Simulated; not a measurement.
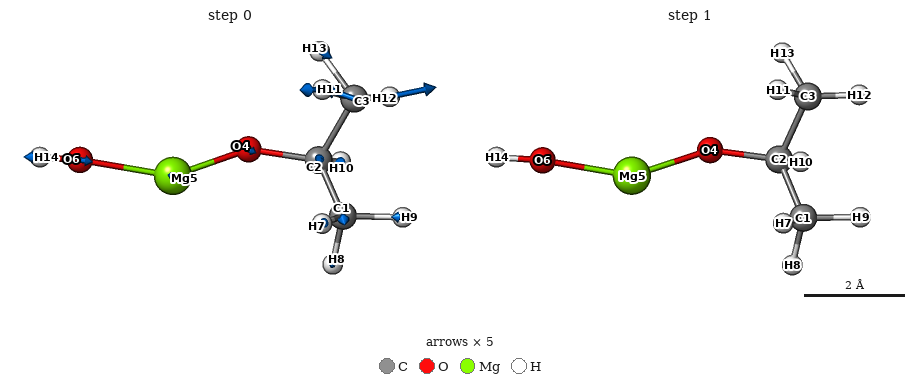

The structure of C3H8MgO2 before (left) and after (right) a relaxation, at one scale. The blue arrows give the displacements, 5 times their true length.

Style: ball-and-stick. Shown face on.

Method: RKS wB97/pcseg-2.

Input file:
```yaml
crystal:
  periodic: [false, false, false]
  atoms:
    - {symbol: C, position_ang: [-0.335877, -0.063182, 1.631062]}
    - {symbol: C, position_ang: [0.143785, -0.636668, 0.489014]}
    - {symbol: C, position_ang: [1.697506, -0.703983, 0.600152]}
    - {symbol: O, position_ang: [-0.296695, -0.226329, -0.819171]}
    - {symbol: Mg, position_ang: [-1.136769, 0.945258, -1.658698]}
    - {symbol: O, position_ang: [-1.572314, 1.732683, -3.332874]}
    - {symbol: H, position_ang: [-0.135788, 1.166106, 1.689315]}
    - {symbol: H, position_ang: [-1.403320, -0.122423, 1.847369]}
    - {symbol: H, position_ang: [0.129397, -0.528520, 2.641672]}
    - {symbol: H, position_ang: [-0.126658, -1.679946, 0.593052]}
    - {symbol: H, position_ang: [1.892224, 0.129536, 0.175717]}
    - {symbol: H, position_ang: [1.997775, -1.039400, 1.158805]}
    - {symbol: H, position_ang: [1.928725, -1.216646, -0.643350]}
    - {symbol: H, position_ang: [-1.833869, 2.075751, -4.013897]}
basis:
  gaussian: {orbitals: pcseg-2, nuclear_model: gaussian}
hamiltonian: {xc: {name: wB97}}
relax: {f_tol: 0.0001, max_steps: 2}
output: {forces: true}
```

Run as
```bash
dft run in.yaml --threads 4 --pin off --events-out ev --progress --plain --max-ram 11315MiB
```

Question: What changed between the two?

Answer: The relaxation stopped without meeting its thresholds, so the last structure isn't shown to be converged. The input was poor on purpose: steps. The atom that moves furthest after the best rigid fit is H12 (0.20 Å). Largest moves by element: H 0.20 Å, C 0.14 Å, O 0.06 Å, Mg 0.02 Å. Some distances before and after: C3–H12 0.717 → 1.034 Å, C3–H13 1.365 → 1.204 Å, O6–H14 0.806 → 0.929 Å, C1–H7 1.247 → 1.167 Å. Among the angles between lasting bonds that change: H11–C3–H13 83.6° → 94.2°, C2–C3–H13 96.9° → 103.2°, C2–C3–H12 119.5° → 113.5°. The energy falls by 195.0 kcal/mol in 1 geometry step. The largest force component goes from 38 to 5.1 eV/Å. Cost: 16 s on 4 threads of Arm Neoverse V2 (shared host).
